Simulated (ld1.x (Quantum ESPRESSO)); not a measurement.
Pseudopotential generation, with input and output: Pa

Protactinium (Pa, Z = 91), core [Xe] 4f14 5d10, reference valence 5f1 6s2 6p6 6d2 7s2 7p0, valence charge 13. Level asked for: PAW potential, PBEsol, fully relativistic, made with ld1.x (Quantum ESPRESSO) 7.5.

## Input
```
 &input
   title='Pa', zed=91., rel=2, dft='PBESOL', iswitch=3,
   config='[Rn] 5f1 6d2 7s2 7p0', rel_dist='average',
   nld=7, rlderiv=5.15, eminld=-6.0, emaxld=5.0, deld=0.02
 /
 &inputp
   pseudotype=3, lpaw=.true., tm=.true., lloc=-1, rcloc=1.90,
   nlcc=.true.,
   which_augfun='PSQ', rmatch_augfun_nc=.true.,
   file_pseudopw='Pa.UPF', file_wfcaegen='ae.wfc', file_wfcncgen='nc.wfc', file_beta='beta', file_chi='chi', file_wfcusgen='us.wfc'
 /
8
6S  1  0   2.00   0.00  2.10  2.25  0.0
7S  2  0   2.00   0.00  2.10  2.25  0.0
6P  2  1   6.00   0.00  2.35  2.80  0.0
7P  3  1   0.00   0.00  2.35  2.80  0.0
6D  3  2   2.00   0.00  3.60  4.75  0.0
6D  3  2   0.00   1.10  3.60  4.75  0.0
5F  4  3   1.00   0.00  1.75  2.25  0.0
5F  4  3   0.00   0.05  1.75  2.25  0.0
 &test
   configts(1)='5f1 6s2 6p6 6d2 7s2 7p0'
 /
```

Hardware: 1 CPU thread, shared host.

Run as:
```bash
ld1.x < Pa.in > Pa.out
```

## Output
```
     Program LD1 v.7.5
 classical turning point too close to mesh           7           0          -1
 classical turning point too close to mesh           7           1           1
 classical turning point too close to mesh           7           1          -2
     --------------------------- All-electron run ----------------------------

     Pa
     dirac relativistic calculation

     atomic number is 91.00
     dft =PBESOL   lsd =0 sic =0 latt =0  beta=0.20 tr2=1.0E-14
     Exchange-correlation= PBESOL
                           (   1   4  10   8   0   0   0)
     mesh =1291 r(mesh) = 100.90107 a.u. xmin = -7.00 dx = 0.01250
     1 Ry =  13.60569312 eV, c = 137.03599908

     n l j   nl                  e(Ry)          e(Ha)          e(eV)
     Spin orbit split results
     1 0 0.5 1S 1( 2.00)     -8287.8189     -4143.9094   -112761.5200
     2 0 0.5 2S 1( 2.00)     -1541.5970      -770.7985    -20974.4957
     2 1 0.5 2P 1( 2.00)     -1485.7259      -742.8630    -20214.3309
     2 1 1.5 2P 1( 4.00)     -1219.2448      -609.6224    -16588.6705
     3 0 0.5 3S 1( 2.00)      -387.8433      -193.9216     -5276.8765
     3 1 0.5 3P 1( 2.00)      -362.5261      -181.2631     -4932.4195
     3 1 1.5 3P 1( 4.00)      -301.3095      -150.6547     -4099.5245
     4 0 0.5 4S 1( 2.00)       -98.2719       -49.1360     -1337.0577
     4 1 0.5 4P 1( 2.00)       -86.9238       -43.4619     -1182.6582
     4 1 1.5 4P 1( 4.00)       -71.0468       -35.5234      -966.6405
     3 2 1.5 3D 1( 4.00)      -261.1702      -130.5851     -3553.4011
     3 2 2.5 3D 1( 6.00)      -248.6825      -124.3412     -3383.4977
     5 0 0.5 5S 1( 2.00)       -21.8777       -10.9389      -297.6613
     5 1 0.5 5P 1( 2.00)       -17.5160        -8.7580      -238.3167
     5 1 1.5 5P 1( 4.00)       -13.8063        -6.9031      -187.8440
     4 2 1.5 4D 1( 4.00)       -52.9575       -26.4788      -720.5238
     4 2 2.5 4D 1( 6.00)       -50.0304       -25.0152      -680.6980
     6 0 0.5 6S 1( 2.00)        -3.5373        -1.7687       -48.1275
     5 2 1.5 5D 1( 4.00)        -7.4325        -3.7162      -101.1236
     5 2 2.5 5D 1( 6.00)        -6.8830        -3.4415       -93.6484
     4 3 2.5 4F 1( 6.00)       -26.2751       -13.1375      -357.4906
     4 3 3.5 4F 1( 8.00)       -25.5204       -12.7602      -347.2227
     6 1 0.5 6P 1( 2.00)        -2.2653        -1.1327       -30.8211
     6 1 1.5 6P 1( 4.00)        -1.6326        -0.8163       -22.2133
     5 3 2.5 5F 1( 0.43)        -0.4016        -0.2008        -5.4639
     5 3 3.5 5F 1( 0.57)        -0.3440        -0.1720        -4.6805
     6 2 1.5 6D 1( 0.80)        -0.2557        -0.1278        -3.4787
     6 2 2.5 6D 1( 1.20)        -0.2142        -0.1071        -2.9141
     7 0 0.5 7S 1( 2.00)        -0.3341        -0.1671        -4.5460
     7 1 0.5 7P 1( 0.00)        -0.1260        -0.0630        -1.7144
     7 1 1.5 7P 1( 0.00)        -0.0786        -0.0393        -1.0695
     Averaged results
     1 0     1S 1( 2.00)     -8287.8189     -4143.9094   -112761.5200
     2 0     2S 1( 2.00)     -1541.5970      -770.7985    -20974.4957
     2 1     2P 1( 6.00)     -1308.0718      -654.0359    -17797.2240
     3 0     3S 1( 2.00)      -387.8433      -193.9216     -5276.8765
     3 1     3P 1( 6.00)      -321.7150      -160.8575     -4377.1562
     4 0     4S 1( 2.00)       -98.2719       -49.1360     -1337.0577
     4 1     4P 1( 6.00)       -76.3391       -38.1696     -1038.6464
     3 2     3D 1(10.00)      -253.6776      -126.8388     -3451.4590
     5 0     5S 1( 2.00)       -21.8777       -10.9389      -297.6613
     5 1     5P 1( 6.00)       -15.0428        -7.5214      -204.6682
     4 2     4D 1(10.00)       -51.2012       -25.6006      -696.6283
     6 0     6S 1( 2.00)        -3.5373        -1.7687       -48.1275
     5 2     5D 1(10.00)        -7.1028        -3.5514       -96.6385
     4 3     4F 1(14.00)       -25.8438       -12.9219      -351.6232
     6 1     6P 1( 6.00)        -1.8435        -0.9218       -25.0825
     5 3     5F 1( 1.00)        -0.3687        -0.1843        -5.0162
     6 2     6D 1( 2.00)        -0.2308        -0.1154        -3.1399
     7 0     7S 1( 2.00)        -0.3341        -0.1671        -4.5460
     7 1     7P 1( 0.00)        -0.0944        -0.0472        -1.2845

     final scf error:  1.0E-14 reached in  41 iterations

     Etot =  -54590.437919 Ry,  -27295.218960 Ha, -742740.745779 eV

     Ekin =   66596.192762 Ry,   33298.096381 Ha,  906087.361877 eV
     Encl = -140643.270437 Ry,  -70321.635218 Ha,-1913549.177378 eV
     Eh   =   20380.805516 Ry,   10190.402758 Ha,  277294.985456 eV
     Exc  =    -924.165761 Ry,    -462.082880 Ha,  -12573.915733 eV

     normalization and overlap integrals

     s(1S/1S) =  1.000000  <r> =   0.0139  <r2> =    0.0003  r(max) =   0.0082
     s(2S/2S) =  1.000000  <r> =   0.0575  <r2> =    0.0040  r(max) =   0.0492
     s(2P/2P) =  1.000000  <r> =   0.0466  <r2> =    0.0028  r(max) =   0.0360
     s(2P/2P) =  1.000000  <r> =   0.0567  <r2> =    0.0039  r(max) =   0.0440
     s(3S/3S) =  1.000000  <r> =   0.1496  <r2> =    0.0258  r(max) =   0.1390
     s(3P/3P) =  1.000000  <r> =   0.1406  <r2> =    0.0232  r(max) =   0.1289
     s(3P/3P) =  1.000000  <r> =   0.1588  <r2> =    0.0293  r(max) =   0.1461
     s(4S/4S) =  1.000000  <r> =   0.3257  <r2> =    0.1199  r(max) =   0.3093
     s(4P/4P) =  1.000000  <r> =   0.3243  <r2> =    0.1198  r(max) =   0.3055
     s(4P/4P) =  1.000000  <r> =   0.3606  <r2> =    0.1478  r(max) =   0.3419
     s(3D/3D) =  1.000000  <r> =   0.1370  <r2> =    0.0220  r(max) =   0.1138
     s(3D/3D) =  1.000000  <r> =   0.1424  <r2> =    0.0237  r(max) =   0.1181
     s(5S/5S) =  1.000000  <r> =   0.6822  <r2> =    0.5203  r(max) =   0.6467
     s(5P/5P) =  1.000000  <r> =   0.7110  <r2> =    0.5677  r(max) =   0.6631
     s(5P/5P) =  1.000000  <r> =   0.7900  <r2> =    0.7004  r(max) =   0.7420
     s(4D/4D) =  1.000000  <r> =   0.3580  <r2> =    0.1477  r(max) =   0.3293
     s(4D/4D) =  1.000000  <r> =   0.3689  <r2> =    0.1567  r(max) =   0.3376
     s(6S/6S) =  1.000000  <r> =   1.4954  <r2> =    2.4964  r(max) =   1.3691
     s(5D/5D) =  1.000000  <r> =   0.8886  <r2> =    0.8967  r(max) =   0.7998
     s(5D/5D) =  1.000000  <r> =   0.9166  <r2> =    0.9541  r(max) =   0.8304
     s(4F/4F) =  1.000000  <r> =   0.3597  <r2> =    0.1518  r(max) =   0.2906
     s(4F/4F) =  1.000000  <r> =   0.3651  <r2> =    0.1563  r(max) =   0.2942
     s(6P/6P) =  1.000000  <r> =   1.6693  <r2> =    3.1296  r(max) =   1.4943
     s(6P/6P) =  1.000000  <r> =   1.8978  <r2> =    4.0532  r(max) =   1.6932
     s(5F/5F) =  1.000000  <r> =   1.4724  <r2> =    2.6843  r(max) =   1.0797
     s(5F/5F) =  1.000000  <r> =   1.5155  <r2> =    2.8604  r(max) =   1.1070
     s(6D/6D) =  1.000000  <r> =   2.9738  <r2> =   10.4372  r(max) =   2.3144
     s(6D/6D) =  1.000000  <r> =   3.1515  <r2> =   11.7658  r(max) =   2.4028
     s(7S/7S) =  1.000000  <r> =   3.9692  <r2> =   17.7660  r(max) =   3.4526
     s(7P/7P) =  1.000000  <r> =   5.1848  <r2> =   30.8148  r(max) =   4.3238
     s(7P/7P) =  1.000000  <r> =   6.1051  <r2> =   42.9368  r(max) =   4.9612

     ------------------------ End of All-electron run ------------------------

     --------------------- Generating PAW atomic setup --------------------

      Generating local potential from pseudized AE potential:
      Matching radius rcloc =   1.9000

      Local pseudo, rcloc= 1.895 Estimated cut-off energy=     6.98 Ry

      Computing core charge for nlcc:

       r > 1.19 : true rho core
       r < 1.19 : rho core = a sin(br)/r    a=  17.53  b=   2.26

      Integrated core pseudo-charge :  11.91

     Fully relativistic calculation: |psi|^2

     Wfc 6S LC norm =  0.99971504 SC norm =  0.00028496 missing  0.00000000
     Speed at rcutus      0.520 a.u.,  v/c =  0.003792,  (v/c)^2 = -0.00001438

     Wfc 7S LC norm =  0.99996078 SC norm =  0.00003880 missing  0.00000043
     Speed at rcutus      0.428 a.u.,  v/c =  0.003120,  (v/c)^2 =  0.00000973

     Wfc 6P LC norm =  0.99977152 SC norm =  0.00022848 missing  0.00000000
     Speed at rcutus      0.302 a.u.,  v/c =  0.002205,  (v/c)^2 = -0.00000486

     Wfc 6P LC norm =  0.99982198 SC norm =  0.00017802 missing  0.00000000
     Speed at rcutus      0.265 a.u.,  v/c =  0.001933,  (v/c)^2 = -0.00000374

     Wfc 7P LC norm =  0.99997821 SC norm =  0.00002170 missing  0.00000009
     Speed at rcutus      0.330 a.u.,  v/c =  0.002407,  (v/c)^2 =  0.00000579

     Wfc 7P LC norm =  0.99998431 SC norm =  0.00001442 missing  0.00000127
     Speed at rcutus      0.186 a.u.,  v/c =  0.001357,  (v/c)^2 =  0.00000184

     Wfc 6D LC norm =  0.99992742 SC norm =  0.00007256 missing  0.00000002
     Speed at rcutus      0.096 a.u.,  v/c =  0.000699,  (v/c)^2 =  0.00000049

     Wfc 6D LC norm =  0.99993552 SC norm =  0.00006408 missing  0.00000040
     Speed at rcutus      0.123 a.u.,  v/c =  0.000898,  (v/c)^2 =  0.00000081

     Wfc 5F LC norm =  0.99971421 SC norm =  0.00028579 missing  0.00000000
     Speed at rcutus      0.588 a.u.,  v/c =  0.004289,  (v/c)^2 =  0.00001839

     Wfc 5F LC norm =  0.99972708 SC norm =  0.00027290 missing  0.00000002
     Speed at rcutus      0.616 a.u.,  v/c =  0.004495,  (v/c)^2 =  0.00002020
      Wfc-us  6S rcutus= 2.257  Estimated cut-off energy=    10.81 Ry
      Wfc-us  7S rcutus= 2.257  Estimated cut-off energy=    21.35 Ry
      Wfc-us  6P rcutus= 2.827  Estimated cut-off energy=    10.98 Ry
      Wfc-us  6P rcutus= 2.827  Estimated cut-off energy=    10.68 Ry
      Wfc-us  7P rcutus= 2.827  Estimated cut-off energy=    20.42 Ry
      Wfc-us  7P rcutus= 2.827  Estimated cut-off energy=    19.39 Ry
      Wfc-us  6D rcutus= 4.779  Estimated cut-off energy=     5.25 Ry
      Wfc-us  6D rcutus= 4.779  Estimated cut-off energy=     5.22 Ry
      Wfc-us  6D rcutus= 4.779  Estimated cut-off energy=     5.58 Ry
      Wfc-us  6D rcutus= 4.779  Estimated cut-off energy=     5.46 Ry
      Wfc-us  5F rcutus= 2.257  Estimated cut-off energy=    31.48 Ry
      Wfc-us  5F rcutus= 2.257  Estimated cut-off energy=    31.41 Ry
      Wfc-us  5F rcutus= 2.257  Estimated cut-off energy=    40.70 Ry
      Wfc-us  5F rcutus= 2.257  Estimated cut-off energy=    37.90 Ry

     Required augmentation: PSQ   radius:    4.750000

     Q pseudized with Bessel functions
     Expected ecutrho=     185.5304 due to l1=  3   l2=  3

 %%%%%%%%%%%%%%%%%%%%%%%%%%%%%%%%%%%%%%%%%%%%%%%%%%%%%%%%%%%%%%%%%%%%%%%%%%%%%%
     Error in routine new_paw_hamiltonian (1):
     negative rho
 %%%%%%%%%%%%%%%%%%%%%%%%%%%%%%%%%%%%%%%%%%%%%%%%%%%%%%%%%%%%%%%%%%%%%%%%%%%%%%

     stopping ...
```

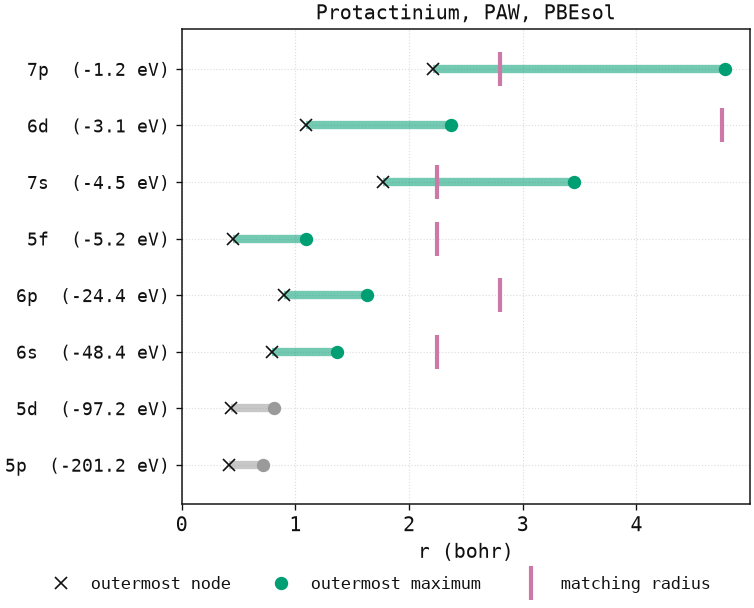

Outer shells of the all-electron reference atom: each bar runs from the outermost node (or the nucleus) to the outermost maximum of u(r); the tick is the radius chosen for the pseudo-wave. Shells without a tick have no pseudo-wave of their own. Levels, nodes and maxima are from ld1.x, scalar-relativistic.

- Radii against the shells: 6s: 2.25 bohr, outside the maximum; 6p: 2.80 bohr, outside the maximum; 5f: 2.25 bohr, outside the maximum; 7s: 2.25 bohr, between node and maximum; 6d: 4.75 bohr, outside the maximum; 7p: 2.80 bohr, between node and maximum.

## What the run reported

```tsv
quantity	value
outcome	ended with an error
```

## What went wrong

The generator stopped with the message “new_paw_hamiltonian: negative rho”. In words: the spherical valence density built from the smooth waves and the augmentation charge turned negative at some radius.

Time and hardware: the run behind this lasted 0.39 s of wall time on one thread (processor not recorded).
